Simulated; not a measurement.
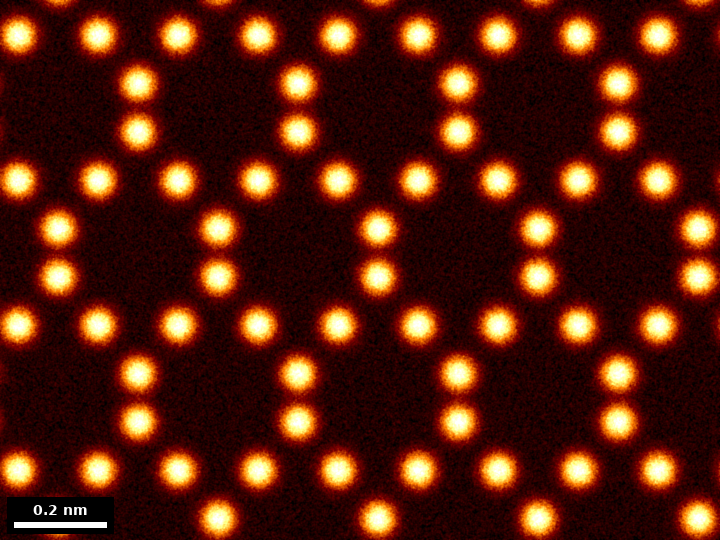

HAADF-like image of Tm (P6_3/mmc, No. 194). The image is simulated as a sum over atoms of Z^1.7, blurred by a 0.50 Å probe (no channelling). The display is stretched by a gamma of 0.65; percentages refer to the linear signal. Shot noise was added. Structure used: the end point of a relaxation at fixed volume with DFT r2SCAN, scalar-relativistic, plane waves, PAW; the starting structure was generated, so it need not be a known form of this composition.

```cif
data_structure
_symmetry_space_group_name_H-M 'P 1'
_symmetry_Int_Tables_number 1
_cell_length_a 3.6167
_cell_length_b 3.6167
_cell_length_c 11.7536
_cell_angle_alpha 90.000
_cell_angle_beta 90.000
_cell_angle_gamma 120.000
_cell_volume 133.15
loop_
_atom_site_label
_atom_site_type_symbol
_atom_site_fract_x
_atom_site_fract_y
_atom_site_fract_z
_atom_site_occupancy
Tm1 Tm 0.00000 0.00000 0.00000 1
Tm2 Tm 0.00000 0.00000 0.50000 1
Tm3 Tm 0.33333 0.66667 0.25000 1
Tm4 Tm 0.66667 0.33333 0.75000 1
```

Along which zone axis is the crystal seen: [311], [210], [101] or [211]? (Directions equivalent by symmetry count as one.)

Answer. [101]. The projected cells are 2.90 × 3.18 Å, 108° for [311]; 1.81 × 2.94 Å, 90° for [210]; 3.46 × 3.58 Å, 119° for [101]; 3.30 × 3.30 Å, 114° for [211], and the image repeats as the [101] one does.

Time and hardware: the r2SCAN fixed-volume relaxation behind this (4 atoms in its input) needed 4.7 min of wall time on 4 threads (processor not recorded). The program was a development build.
